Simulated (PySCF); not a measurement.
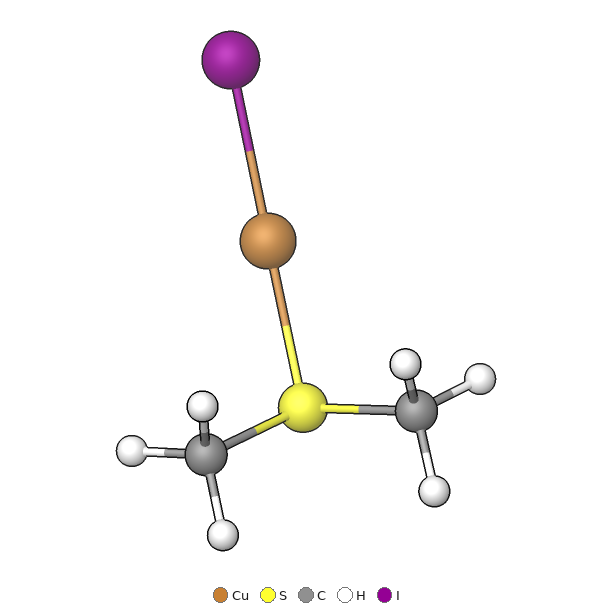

A molecule with one transition-metal atom. Charge 0, singlet. Computed geometry: PBE0-D3(BJ)/def2-SVP optimisation. No frequency run is at hand to confirm it as a minimum.

Describe the coordination sphere.

Answer. Cu binds 2 atoms: 1 S at 2.21 Å, 1 I at 2.40 Å. The arrangement is linear.

Give the formal oxidation state and the d-electron count.

Answer. Cu(I), d¹⁰, counting the ligands as closed-shell ions or neutral donors.

Run time: the PBE0-D3(BJ)/def2-SVP geometry optimisation behind this needed 3.5 min of wall time on one thread of Intel Xeon at 2.5 GHz. Shared host.
